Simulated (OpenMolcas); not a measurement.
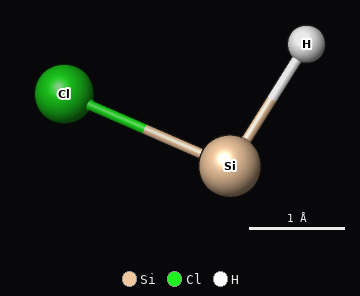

**Figure 1.** The starting structure (ball-and-stick view, seen at a tilt). Bond lengths as drawn: Cl–Si 2.08 Å and H–Si 1.53 Å.

## Geometry relaxation, with input and output: SiHCl (part 1 of 4)

SiHCl, SMILES [SiH]Cl, computed with CASSCF/ANO-RCC-VDZP, DKH2 (OpenMolcas 26.06).

The geometry comes from this level: PBE0-D4/def2-TZVP.

The input
```
* ClHSi CASSCF
&GATEWAY
Coord
3
angstrom
Si      -0.548300       0.570970      -0.233910
Cl       1.275420       0.352820       0.736230
H       -0.727130      -0.923790      -0.502320
Basis=ANO-RCC-VDZP
Group=NoSym
>>> COPY $CurrDir/step2.RasOrb $Project.RasOrb
>>> EXPORT MOLCAS_MAXITER=40
>>> Do While
&SEWARD
&RASSCF
FileOrb=$Project.RasOrb
Spin=1
Nactel=2 0 0
Inactive=15
Ras2=2
OrbListing=Nothing
OrbAppear=Compact
&SLAPAF
>>> EndDo
```

Command:
```bash
export MOLCAS_MEM=1860
pymolcas step11.inp > step11.log
```

Output
```
--- Start Module: gateway ---

                                              &GATEWAY

                       available to each process: 1.9 GB of memory, 1 thread

++    Symmetry information:
      ---------------------

                    Character Table for C1

                             E
                    a        1  x, y, xy, Rz, z, xz, Ry, yz, Rx, I
--

++    Basis set information:
      ----------------------

      Basis set label: SI.ANO-RCC...4S3P1D.

      Electronic valence basis set:
      ------------------
      Associated Effective Charge  14.000000 au
      Associated Actual Charge     14.000000 au
      Nuclear Model: Point charge

      Shell  nPrim  nBasis  Cartesian Spherical Contaminant
         s      17       4        X
         p      12       3        X
         d       5       1                 X

      Basis set label: CL.ANO-RCC...4S3P1D.

      Electronic valence basis set:
      ------------------
      Associated Effective Charge  17.000000 au
      Associated Actual Charge     17.000000 au
      Nuclear Model: Point charge

      Shell  nPrim  nBasis  Cartesian Spherical Contaminant
         s      17       4        X
         p      12       3        X
         d       5       1                 X

      Basis set label: H.ANO-RCC...2S1P.

      Electronic valence basis set:
      ------------------
      Associated Effective Charge   1.000000 au
      Associated Actual Charge      1.000000 au
      Nuclear Model: Point charge

      Shell  nPrim  nBasis  Cartesian Spherical Contaminant
         s       8       2        X
         p       4       1        X
--

++    Molecular structure info:
      -------------------------

                    ************************************************
                    **** Cartesian Coordinates / bohr, angstrom ****
                    ************************************************

     Center  Label                x              y              z                     x              y              z
        1      SI1             -1.036137       1.078977      -0.442026             -0.548300       0.570970      -0.233910
        2      CL2              2.410194       0.666733       1.391273              1.275420       0.352820       0.736230
        3      H3              -1.374077      -1.745710      -0.949247             -0.727130      -0.923790      -0.502320

                    ***************************************
                    *    InterNuclear Distances / bohr    *
                    ***************************************

               1 SI1           2 CL2           3 H3
    1 SI1      0.000000
    2 CL2      3.925319        0.000000
    3 H3       2.889694        5.061484        0.000000

                    *******************************************
                    *    InterNuclear Distances / angstrom    *
                    *******************************************

               1 SI1           2 CL2           3 H3
    1 SI1      0.000000
    2 CL2      2.077189        0.000000
    3 H3       1.529160        2.678422        0.000000
--

            Nuclear Potential Energy             68.83551598 au

--- Stop Module: gateway /rc=_RC_ALL_IS_WELL_ ---

>>> COPY step2.RasOrb step11.RasOrb

>>> EXPORT MOLCAS_MAXITER = 40

--- Start Module: seward ---

                                              &SEWARD

                       available to each process: 1.9 GB of memory, 1 thread

               SEWARD will generate:
                  Multipole Moment integrals up to order  2
                  Kinetic Energy integrals
                  Nuclear Attraction integrals (point charge)
                  One-Electron Hamiltonian integrals
                  Velocity integrals
                  Relativistic Douglas-Kroll-Hess integrals:
                    - Parametrization         : EXP
                    - DKH order of Hamiltonian: 2
                    - DKH order of Properties : 0
                         - multipole moment operators
                         - electric potential operators
                         - contact operators
                  Orbital angular momentum around (  0.8429   0.8091   0.5524 )
                  Velocity quadrupole around (  0.8429   0.8091   0.5524 )
                  Atomic mean-field integrals
                  Two-Electron Repulsion integrals

                   Integrals are discarded if absolute value <: 1.00E-14
                   Integral cutoff threshold is set to       <: 1.00E-16

            Nuclear Potential Energy             68.83551598 au

      Basis set specifications :
      Symmetry species         a
      Basis functions           41

--- Stop Module: seward /rc=_RC_ALL_IS_WELL_ ---
--- Module seward spent 2 seconds ---

--- Start Module: rasscf ---

                                              &RASSCF

                       available to each process: 1.9 GB of memory, 1 thread

      Header of the ONEINT file:
      --------------------------

      OrdInt status: non-squared

      Cartesian coordinates in angstrom:
      -----------------------------------------------------
      No.  Label        X            Y            Z
      -----------------------------------------------------
       1   SI1       -0.54830000   0.57097000  -0.23391000
       2   CL2        1.27542000   0.35282000   0.73623000
       3   H3        -0.72713000  -0.92379000  -0.50232000
      -----------------------------------------------------
      Nuclear repulsion energy =   68.83551598

++    Wave function specifications:
      -----------------------------

      Number of closed shell electrons          30
      Number of electrons in active shells       2
      Max number of holes in RAS1 space          0
      Max nr of electrons in RAS3 space          0
      Number of inactive orbitals               15
      Number of active orbitals                  2
      Number of secondary orbitals              24
      Spin quantum number                      0.0
      State symmetry                             1
--

++    Orbital specifications:
      -----------------------

      Symmetry species                           1
                                                 a
      Frozen orbitals                            0
      Inactive orbitals                         15
      Active orbitals                            2
      RAS1 orbitals                              0
      RAS2 orbitals                              2
      RAS3 orbitals                              0
      Secondary orbitals                        24
      Deleted orbitals                           0
      Number of basis functions                 41
--

++    CI expansion specifications:
      ----------------------------

      Number of CSFs                             3
      Number of spin combinations                3
      Number of determinants                     4
      Number of root(s) required                 1
      Root chosen for geometry opt.              1
      CI root used                               1

      highest root included in the CI            1
      max. size of the explicit Hamiltonian      3
--

++    Optimization specifications:
      ----------------------------

      RASSCF algorithm: Conventional
      Maximum number of macro iterations       200
      Maximum number of SX iterations          100
      Threshold for RASSCF energy            1.000E-08
      Threshold for max MO rotation          1.000E-01
      Threshold for max BLB element          1.000E-04
      Level shift parameter                  5.000E-01
      Make Quasi-Newton update
--

      The MO-coefficients are taken from the file:
      step11.RasOrb
      Title: RASSCF average (pseudo-natural) orbitals

      Total molecular charge    0.00

      ************************************************************************************************************************
      *                                            Wave function control section                                             *
      ************************************************************************************************************************

                                         RASSCF iterations: Energy and convergence statistics
                                         ----------------------------------------------------

          iter iter root      energy       change     param      element    value   shift minimum  type update hh:mm:ss
 Nr of preliminary CI iterations:   1
        1   1    3    1  -751.05678691    0.00E+00   6.03E-05   16  34 1 -2.61E-05   0.04   0.00    SX    NO    0:00:00
        2   1    3    1  -751.05678691   -3.52E-09   5.59E-05   16  34 1 -1.04E-05   0.04   0.00    SX    NO    0:00:00
        3   1    4    1  -751.05678691   -1.16E-09  -5.70E-05   16  34 1 -5.40E-06   0.04   0.00    SX    NO    0:00:00
        4   1    4    1  -751.05678691   -1.23E-09  -7.97E-05   16  20 1  4.08E-06   0.04   0.00    SX    NO    0:00:00
      Convergence after  4 iterations
        5   1    4    1  -751.05678692   -1.85E-09  -7.97E-05   11  17 1  4.68E-06   0.04   0.00    SX    NO    0:00:00

      ************************************************************************************************************************
                                                      Wave function printout:
                       occupation of active orbitals, and spin coupling of open shells (u,d: Spin up or down)
      ************************************************************************************************************************

      Note: transformation to natural orbitals
      has been made, which may change the order of the CSFs.

      printout of CI-coefficients larger than  0.05 for root  1
      energy=    -751.056787
      conf/sym  11     Coeff  Weight
             1  20   0.99707 0.99415
             3  02  -0.07648 0.00585

      Natural orbitals and occupation numbers for root  1
      sym 1:   1.988301   0.011699

      ************************************************************************************************************************
      *                                                    Final results                                                     *
      ************************************************************************************************************************

++    Final optimization conditions:
      ------------------------------

      Average CI energy                            -751.05678692
      RASSCF energy for state  1                   -751.05678692
      Super-CI energy                                -0.00000000
      RASSCF energy change                           -0.00000000
      Max change in MO coefficients              -9.969E-05
      Max non-diagonal density matrix element    -7.971E-05
      Maximum BLB matrix element                  4.682E-06
      (orbital pair  11,  17 in symmetry   1)
      Norm of electronic gradient            1.055E-05
--

      Final state energy(ies):
      ------------------------

::    RASSCF root number  1 Total energy:   -751.05678692
      Von Neumann Entropy (Root   1) =  0.05180

      Mulliken population analysis for root number:  1
      -----------------------------------------------

++    Molecular charges:
      ------------------

      Mulliken charges per centre
      ---------------------------

                SI1     CL2     H3
      Total   13.6146 17.2797  1.1057

      N-E      0.3854 -0.2797 -0.1057

      Total electronic charge=   32.000000

      Total            charge=   -0.000000
--

      Expectation values of various properties for root number:  1
      -----------------------------------------------------------

++    Molecular properties:
      ---------------------

      Charge (e):
                      =   -0.0000
      Dipole Moment (debye):
      Origin of the operator (angstrom)=    0.4461    0.4281    0.2923
                   X= -1.1225E+00               Y= -2.5901E-01               Z= -6.4207E-01           Total=  1.3188E+00
      Quadrupole Moment (debye*angstrom):
      Origin of the operator (angstrom)=    0.4461    0.4281    0.2923
                  XX= -2.6554E+01              XY=  1.1304E+00              XZ= -9.5910E-01              YY= -2.9267E+01
                  YZ=  7.8730E-02              ZZ= -2.5074E+01
      In traceless form (debye*angstrom)
                  XX=  6.1653E-01              XY=  1.6955E+00              XZ= -1.4386E+00              YY= -3.4532E+00
                  YZ=  1.1809E-01              ZZ=  2.8367E+00
--

      LoProp population analysis for root number:  1
      -----------------------------------------------

++    LoProp analysis:
      ----------------

++    Static properties:
      ------------------

      LoProp Charges per center

                   SI1      CL2      H3
      Nuclear     14.0000  17.0000   1.0000
      Electronic -13.5755 -17.2910  -1.1334

      Total        0.4245  -0.2910  -0.1334
--

      Natural Bond Order analysis for root number:  1

++    Natural Bond Order analysis
      ---------------------------
      Based on LoProp computed density
      -------------------------------------------------------------------------------------
      Atom A       Atom B       Bond Order
      -------------------------------------------------------------------------------------
      NBO located      0.995 non-bonded electrons on atom SI1
      NBO located      1.000 non-bonded electrons on atom SI1
      NBO located      0.999 non-bonded electrons on atom SI1
      NBO located      1.000 non-bonded electrons on atom SI1
      NBO located      0.999 non-bonded electrons on atom SI1
      NBO located      0.970 non-bonded electrons on atom CL2
      NBO located      1.000 non-bonded electrons on atom CL2
      NBO located      1.000 non-bonded electrons on atom CL2
      NBO located      1.000 non-bonded electrons on atom CL2
      NBO located      1.000 non-bonded electrons on atom CL2
      NBO located      1.000 non-bonded electrons on atom CL2
      The remaining    5.588 electrons are to be considered as diffuse
--

--

      Average orbitals are written to the RASORB file
      Natural orbitals for root   1 are written to the RASORB.1 file
      Spin density orbitals for root   1 are written to the SPDORB.1 file

--- Stop Module: rasscf /rc=_RC_ALL_IS_WELL_ ---

--- Start Module: slapaf ---

                                              &SLAPAF

                       available to each process: 1.9 GB of memory, 1 thread

--- Stop Module: slapaf /rc=_RC_INVOKED_OTHER_MODULE_ ---

--- Start Module: alaska ---

                                              &ALASKA

                       available to each process: 1.9 GB of memory, 1 thread

                     Threshold for contributions to the gradient: 1.000E-07

                    ********************************************
                    * Symmetry Adapted Cartesian Displacements *
                    ********************************************

           Irreducible representation : a
           Basis function(s) of irrep: x, y, xy, Rz, z, xz, Ry, yz, Rx, I

 Basis Label        Type   Center Phase
   1   SI1          x         1     1
   2   SI1          y         1     1
   3   SI1          z         1     1
   4   CL2          x         2     1
   5   CL2          y         2     1
   6   CL2          z         2     1
   7   H3           x         3     1
   8   H3           y         3     1
   9   H3           z         3     1

                     No automatic utilization of translational and rotational invariance of the energy is employed.

 Conventional ERI gradients!

 **************************************************
 *              Molecular gradients               *
 **************************************************

  Irreducible representation: a
```

The OpenMolcas run behind this (3 atoms in its input) needed 51 s (wall time) on one thread of AMD EPYC 7R43 (Zen 3). The host was shared with other jobs, which can slow a run.
